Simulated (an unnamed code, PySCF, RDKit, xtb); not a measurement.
# GaBSi2H4: a search for the lowest isomer, part 3 of 3

Given the formula GaBSi2H4 and nothing else, which arrangement of the atoms is the most stable in the gas at 298.15 K, and what are its properties?

xtb, the unnamed code and PySCF; isolated molecules. Earlier steps stand in the parts before.

## 14. Density, orbitals and dipole (PBE0/def2-TZVPD)

input.yaml

```yaml
crystal:
  periodic: [false, false, false]
  atoms:
    - {symbol: B, position_ang: [0.381276, -2.334146, 2.969871]}
    - {symbol: Ga, position_ang: [0.821344, -2.097846, 0.943031]}
    - {symbol: Si, position_ang: [-1.471753, -2.883741, 2.763720]}
    - {symbol: Si, position_ang: [-1.474895, -2.771697, 0.547788]}
    - {symbol: H, position_ang: [1.058863, -2.178775, 3.937791]}
    - {symbol: H, position_ang: [-2.532365, -3.254593, 3.749804]}
    - {symbol: H, position_ang: [-2.636166, -3.076989, -0.350995]}
    - {symbol: H, position_ang: [1.903200, -1.715891, -0.137642]}
basis:
  gaussian:
    orbitals: def2-TZVPD
hamiltonian:
  xc: {name: PBE0}
output: {forces: true, orbitals: {seedname: orbitals}}
```

Started as:

```
dft run input.yaml --threads 1 --pin off --max-ram 2610MiB --events-out events.jsonl --progress --plain --runs-dir runs
```

What it wrote (excerpt; [...] marks lines left out):

```text
Warning: RAYON_NUM_THREADS=1 ignored (pool sized by the plan → 1); use --threads N
Functional definition: PBE0
  name "PBE0"
[...]
1385 factors; their error is unknown
[...]
mean field -68858.72680679 eV, -2530.5115360283 hartree, gradient 3.1e-5 eV, S^2 0.000000; 0 other end points of the search recorded, 0 dependent functions left out
[...]
reference -68858.72684444 eV, -2530.5115374119 hartree; 34, 34 occupied and 179, 179 virtual orbitals, 1385 factors
[...]
Atom 3 at    -1.474895    -2.771697     0.547788 Å, force     0.183694     0.039403     0.314308 eV/Å
Atom 4 at     1.058863    -2.178775     3.937791 Å, force     0.017250     0.004164     0.021921 eV/Å
Atom 5 at    -2.532365    -3.254593     3.749804 Å, force     0.015318     0.005610    -0.019790 eV/Å
Atom 6 at    -2.636166    -3.076989    -0.350995 Å, force     0.046649     0.013664     0.009503 eV/Å
Atom 7 at     1.903200    -1.715891    -0.137642 Å, force    -0.104525    -0.037966     0.126376 eV/Å
Dipole moment:    -0.159023    -0.042985    -0.099262 e Å
```

It took 10 s on 1 thread of Intel Xeon 6975P-C (Granite Rapids), shared host; peak memory 0.62 GiB.

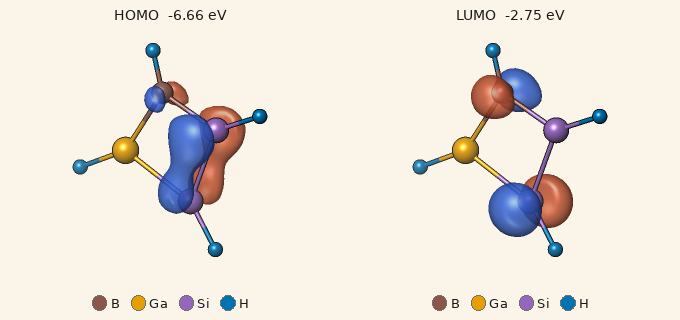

Frontier orbitals of this run, surfaces at ±0.2 Å^-3/2.

## 15. Frequencies after a tight-binding relaxation (GFN2-xTB)

start.xyz

```xyz
8
c177ar
B      0.381276    -2.334146     2.969871
Ga     0.821344    -2.097846     0.943031
Si    -1.471753    -2.883741     2.763720
Si    -1.474895    -2.771697     0.547788
H      1.058863    -2.178775     3.937791
H     -2.532365    -3.254593     3.749804
H     -2.636166    -3.076989    -0.350995
H      1.903200    -1.715891    -0.137642
```

Started as:

```
xtb start.xyz --gfn 2 --ohess tight
```

What it wrote (excerpt; [...] marks lines left out):

```text
[...]
         ::                     SUMMARY                     ::
         :::::::::::::::::::::::::::::::::::::::::::::::::::::
         :: total energy              -7.788015788175 Eh    ::
         :: gradient norm              0.000103182194 Eh/a0 ::
         :: HOMO-LUMO gap              1.045777700380 eV    ::
         ::.................................................::
         :: SCC energy                -7.843053918199 Eh    ::
         :: -> isotropic ES            0.031127258326 Eh    ::
         :: -> anisotropic ES          0.002130018302 Eh    ::
         :: -> anisotropic XC         -0.002541041953 Eh    ::
         :: -> dispersion             -0.006619180540 Eh    ::
         :: repulsion energy           0.055038130024 Eh    ::
         :: add. restraining           0.000000000000 Eh    ::
         :: total charge              -0.000000000000 e     ::
         :::::::::::::::::::::::::::::::::::::::::::::::::::::
[...]
          | TOTAL ENERGY               -7.788015788164 Eh   |
          | TOTAL ENTHALPY             -7.748613783218 Eh   |
          | TOTAL FREE ENERGY          -7.789762543205 Eh   |
          | GRADIENT NORM               0.000103128136 Eh/α |
[...]
```

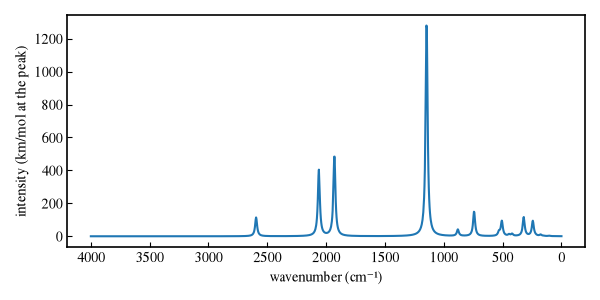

Harmonic infrared spectrum, unscaled, lines broadened by 10 cm⁻¹.

## 16. Electronic excitations (TD-B3LYP/def2-SVPD)

An in-house driver calls PySCF's response routines at TD-B3LYP/def2-SVPD; it has no typed input.

What it wrote:

```text
coarse grid: 35312 points
cycle   1  E = -2530.5966414973  dE = -2.675e-01  |g| = 5.820e-01  |ddm| = 3.430e+00
cycle   2  E = -2530.4430694041  dE =  1.536e-01  |g| = 8.702e-01  |ddm| = 1.847e+00
cycle   3  E = -2530.6439198483  dE = -2.009e-01  |g| = 2.053e-01  |ddm| = 1.554e+00
cycle   4  E = -2530.6634243706  dE = -1.950e-02  |g| = 4.913e-02  |ddm| = 3.871e-01
cycle   5  E = -2530.6642228127  dE = -7.984e-04  |g| = 1.419e-02  |ddm| = 8.302e-02
cycle   6  E = -2530.6642971963  dE = -7.438e-05  |g| = 5.328e-03  |ddm| = 3.190e-02
cycle   7  E = -2530.6643102450  dE = -1.305e-05  |g| = 1.312e-03  |ddm| = 1.188e-02
cycle   8  E = -2530.6643109455  dE = -7.005e-07  |g| = 3.710e-04  |ddm| = 2.901e-03
final grid: 69840 points
cycle   9  E = -2530.6643029844  dE =  2.437e-07  |g| = 8.047e-04  |ddm| = 2.716e-03
cycle  10  E = -2530.6643014719  dE =  1.513e-06  |g| = 1.946e-03  |ddm| = 4.335e-03
cycle  11  E = -2530.6643033055  dE = -1.834e-06  |g| = 6.771e-05  |ddm| = 3.062e-03
cycle  12  E = -2530.6643033080  dE = -2.461e-09  |g| = 2.284e-05  |ddm| = 1.646e-04
cycle  13  E = -2530.6643033082  dE = -1.664e-10  |g| = 3.658e-06  |ddm| = 3.473e-05
converged SCF energy = -2530.6643033082

Static polarisability (au): isotropic 120.207, principal 77.865 137.595 145.160

Singlet excitations
state   eV       nm        f      main configurations
  1   2.6562    466.8   0.00102   H-1->L 0.99
  2   3.3700    367.9   0.10273   H->L 0.92
  3   3.3948    365.2   0.00000   H-1->L+1 0.99
  4   3.4623    358.1   0.00008   H-2->L 0.98
  5   3.8726    320.2   0.09604   H->L+1 0.92
  6   4.0131    308.9   0.00000   H-3->L 0.69, H-2->L+1 0.30
  7   4.2383    292.5   0.00005   H-2->L+1 0.69, H-3->L 0.29
  8   4.7882    258.9   0.00004   H-3->L+1 0.98

Triplet excitations (Tamm-Dancoff, eV): 1.9119 2.2130 2.7671
```

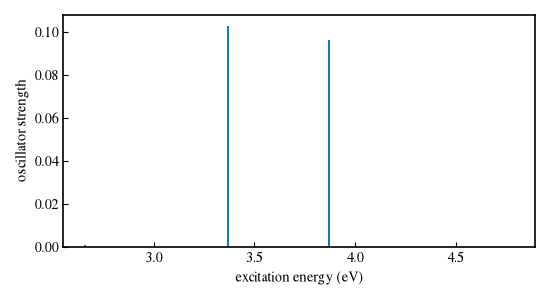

Vertical excitations as sticks.

The roots found:

| excited state | energy (eV) | strength |
| --- | --- | --- |
| 1 | 2.656 | 0.0010 |
| 2 | 3.370 | 0.1027 |
| 3 | 3.395 | 0.0000 |
| 4 | 3.462 | 0.0001 |
| 5 | 3.873 | 0.0960 |
| 6 | 4.013 | 0.0000 |
| 7 | 4.238 | 0.0001 |
| 8 | 4.788 | 0.0000 |

## 17. NMR shieldings (GIAO PBE0/pcSseg-1)

An in-house driver calls PySCF's response routines at GIAO PBE0/pcSseg-1; it has no typed input.

What it wrote:

```text
coarse grid: 35312 points
cycle   1  E = -2530.1674004772  dE = -3.034e-01  |g| = 9.685e-01  |ddm| = 2.949e+00
cycle   2  E = -2530.0506408286  dE =  1.168e-01  |g| = 1.162e+00  |ddm| = 1.444e+00
cycle   3  E = -2530.2359643328  dE = -1.853e-01  |g| = 2.089e-01  |ddm| = 1.236e+00
cycle   4  E = -2530.2537878401  dE = -1.782e-02  |g| = 8.973e-02  |ddm| = 4.387e-01
cycle   5  E = -2530.2566600402  dE = -2.872e-03  |g| = 1.410e-02  |ddm| = 1.305e-01
cycle   6  E = -2530.2567195229  dE = -5.948e-05  |g| = 6.498e-03  |ddm| = 3.166e-02
cycle   7  E = -2530.2567384819  dE = -1.896e-05  |g| = 7.321e-04  |ddm| = 1.312e-02
cycle   8  E = -2530.2567386522  dE = -1.702e-07  |g| = 2.622e-04  |ddm| = 1.252e-03
final grid: 69840 points
cycle   9  E = -2530.2567454209  dE =  4.680e-08  |g| = 4.261e-04  |ddm| = 1.336e-03
cycle  10  E = -2530.2567451547  dE =  2.663e-07  |g| = 8.723e-04  |ddm| = 1.951e-03
cycle  11  E = -2530.2567455031  dE = -3.484e-07  |g| = 7.215e-05  |ddm| = 1.374e-03
cycle  12  E = -2530.2567455051  dE = -1.981e-09  |g| = 8.775e-06  |ddm| = 1.128e-04
cycle  13  E = -2530.2567455051  dE = -2.410e-11  |g| = 5.188e-06  |ddm| = 1.991e-05
converged SCF energy = -2530.2567455051

GIAO shielding tensors (ppm)
atom      isotropic    diamagn.    paramagn.     s11        s22        s33       span
  0 B      -29.607     202.464    -232.070   -159.974    -51.280    122.434    282.409
  1 Ga    1084.179    2636.278   -1552.099    921.691   1008.369   1322.478    400.788
  2 Si      79.701     881.542    -801.841   -234.069    103.084    370.088    604.157
  3 Si     -70.457     881.054    -951.511   -551.368    -32.082    372.078    923.446
  4 H       18.030      30.596     -12.566      3.249     25.324     25.518     22.269
  5 H       22.159      28.363      -6.204     19.180     22.119     25.179      5.999
  6 H       20.492      28.717      -8.225     18.779     20.764     21.932      3.152
  7 H       23.652      27.205      -3.553     19.435     19.530     31.989     12.554
```

Isotropic shieldings, averaged over atoms that the bond graph makes equivalent (absolute, not shifts):

| atoms | shielding (ppm) |
| --- | --- |
| B1 | -29.6 |
| Ga2 | 1084.2 |
| Si3 | 79.7 |
| Si4 | -70.5 |
| H5 | 18.03 |
| H6 | 22.16 |
| H7 | 20.49 |
| H8 | 23.65 |

## 18. The cation at the same geometry (PBE0/def2-TZVPD)

input.yaml, as its differences from that of step 14:

```diff
@@ -12,6 +12,5 @@
 basis:
-  gaussian:
-    orbitals: def2-TZVPD
-hamiltonian:
-  xc: {name: PBE0}
-output: {forces: true, orbitals: {seedname: orbitals}}
+  gaussian: {orbitals: def2-TZVPD}
+total_charge: 1
+magnetization: {spin_polarized: true, initial_magnetization: 1}
+hamiltonian: {xc: pbe0}
```

Started as:

```
dft run input.yaml --threads 1 --pin off --max-ram 2610MiB --events-out events.jsonl --progress --plain --runs-dir runs
```

What it wrote (excerpt; [...] marks lines left out):

```text
Warning: RAYON_NUM_THREADS=1 ignored (pool sized by the plan → 1); use --threads N
Functional definition: PBE0
  name "PBE0"
[...]
1385 factors; their error is unknown
[...]
mean field -68850.38878002 eV, -2530.2051191962 hartree, gradient 8.4e-6 eV, S^2 0.754210; 4 other end points of the search recorded, 0 dependent functions left out
reference -68850.38881597 eV, -2530.2051205173 hartree; 34, 33 occupied and 179, 180 virtual orbitals, 1385 factors
Total energy: -68850.38881597 eV, -2530.2051205173 hartree
```

Run time: 58 s. Hardware: 1 thread of Intel Xeon 6975P-C (Granite Rapids), shared host; peak memory 1.1 GiB.

Difference from the parent: 8.34 eV.

## 19. The anion at the same geometry (PBE0/def2-TZVPD)

input.yaml

```yaml
crystal:
  periodic: [false, false, false]
  atoms:
    - symbol: B
      position_ang: [0.381276, -2.334146, 2.969871]
    - symbol: Ga
      position_ang: [0.821344, -2.097846, 0.943031]
    - symbol: Si
      position_ang: [-1.471753, -2.883741, 2.763720]
    - symbol: Si
      position_ang: [-1.474895, -2.771697, 0.547788]
    - symbol: H
      position_ang: [1.058863, -2.178775, 3.937791]
    - symbol: H
      position_ang: [-2.532365, -3.254593, 3.749804]
    - symbol: H
      position_ang: [-2.636166, -3.076989, -0.350995]
    - symbol: H
      position_ang: [1.903200, -1.715891, -0.137642]
basis:
  gaussian:
    orbitals: def2-TZVPD
total_charge: -1
magnetization:
  spin_polarized: true
  initial_magnetization: 1
hamiltonian:
  xc: {name: PBE0}
scf:
  lower_state_search: off
```

Started as:

```
dft run input.yaml --threads 1 --pin off --max-ram 2610MiB --events-out events.jsonl --progress --plain --runs-dir runs
```

What it wrote (excerpt; [...] marks lines left out):

```text
Warning: RAYON_NUM_THREADS=1 ignored (pool sized by the plan → 1); use --threads N
Functional definition: PBE0
  name "PBE0"
[...]
1385 factors; their error is unknown
[...]
mean field -68859.96942064 eV, -2530.5572012450 hartree, gradient 8.5e-6 eV, S^2 0.779611; 0 other end points of the search recorded, 0 dependent functions left out
reference -68859.96946471 eV, -2530.5572028645 hartree; 35, 34 occupied and 178, 179 virtual orbitals, 1385 factors
Total energy: -68859.96946471 eV, -2530.5572028645 hartree
Checks for a lower state left out: stability, starts, cluster_reference, orbital_swaps, neighbouring_geometries, increment
```

It took 10 s on 1 thread of Intel Xeon 6975P-C (Granite Rapids), shared host; peak memory 0.65 GiB.

Parent less the species with the added electron: 1.24 eV.

## 20. The triplet at the same geometry (PBE0/def2-TZVPD)

input.yaml

```yaml
crystal:
  periodic: [false, false, false]
  atoms:
    - {symbol: B, position_ang: [0.381276, -2.334146, 2.969871]}
    - {symbol: Ga, position_ang: [0.821344, -2.097846, 0.943031]}
    - {symbol: Si, position_ang: [-1.471753, -2.883741, 2.763720]}
    - {symbol: Si, position_ang: [-1.474895, -2.771697, 0.547788]}
    - {symbol: H, position_ang: [1.058863, -2.178775, 3.937791]}
    - {symbol: H, position_ang: [-2.532365, -3.254593, 3.749804]}
    - {symbol: H, position_ang: [-2.636166, -3.076989, -0.350995]}
    - {symbol: H, position_ang: [1.903200, -1.715891, -0.137642]}
basis:
  gaussian: {orbitals: def2-TZVPD}
magnetization: {spin_polarized: true, initial_magnetization: 2}
hamiltonian: {xc: {name: PBE0}}
```

Started as:

```
dft run input.yaml --threads 1 --pin off --max-ram 2610MiB --events-out events.jsonl --progress --plain --runs-dir runs
```

What it wrote (excerpt; [...] marks lines left out):

```text
Warning: RAYON_NUM_THREADS=1 ignored (pool sized by the plan → 1); use --threads N
Functional definition: PBE0
  name "PBE0"
[...]
1385 factors; their error is unknown
[...]
mean field -68856.95777867 eV, -2530.4465254440 hartree, gradient 2.0e-5 eV, S^2 2.012589; 6 other end points of the search recorded, 0 dependent functions left out
reference -68856.95781910 eV, -2530.4465269295 hartree; 35, 33 occupied and 178, 180 virtual orbitals, 1385 factors
Total energy: -68856.95781910 eV, -2530.4465269295 hartree
```

Run time: 41 s. Hardware: 1 thread of Intel Xeon 6975P-C (Granite Rapids), shared host; peak memory 0.79 GiB.

It lies 1.77 eV above the singlet.

## 21. Summary of results

What follows sums up all 3 parts.

| quantity | value |
| --- | --- |
| lowest structure found | [BH]1[SiH]=[SiH][GaH]1, singlet, Cs |
| next finalist | [B]1[SiH][GaH][SiH2]1 ‡, singlet, 7.0 kcal/mol higher in G |
| share at equilibrium, among the finalists | 100.0 % |
| funnel | 41 starts, 35 minima at GFN2-xTB, 12 screening runs, 5 rescued, 4 relaxed, 3 ranked |
| harmonic wavenumbers, lowest and highest (B3LYP/6-31G*) | 52 and 2687 cm⁻¹ |
| rotational constants, same geometry | 0.1545, 0.07472, 0.05037 cm⁻¹ |
| dipole moment (PBE0/def2-TZVPD) | 0.92 D |
| HOMO energy (PBE0/def2-TZVPD) | -6.66 eV |
| LUMO energy (PBE0/def2-TZVPD) | -2.75 eV |
| HOMO–LUMO gap (PBE0/def2-TZVPD) | 3.90 eV |
| lowest excitation (TD-B3LYP/def2-SVPD) | 2.66 eV (f = 0.001) |
| strongest of the states computed, same level | 3.37 eV (f = 0.103) |
| lowest triplet excitation, same level, Tamm-Dancoff | 1.91 eV |
| vertical ionisation energy | 8.34 eV |
| vertical electron affinity | 1.24 eV |
| vertical triplet less singlet | +1.77 eV |

The lowest structure found is `[BH]1[SiH]=[SiH][GaH]1`. Among the finalists first place is clear (7.0 kcal/mol); structures outside the list aren't covered. r2SCAN-D4/def2-SVP, B3LYP/6-31G*, HF/def2-SVP and MP2/def2-SVP already put its bonding pattern lowest among the structures in one piece. Lowest found is not proven lowest: the search is finite, and each finalist counts with one conformer. Patterns outside the rules of the enumeration were met only by chance. The lowest isomer need not be the one that is made and kept in a bottle, which depends on barriers.

‡ marks the bonded skeleton alone, with all bonds drawn single: no Lewis structure was assigned that passes a check against the bond lengths.
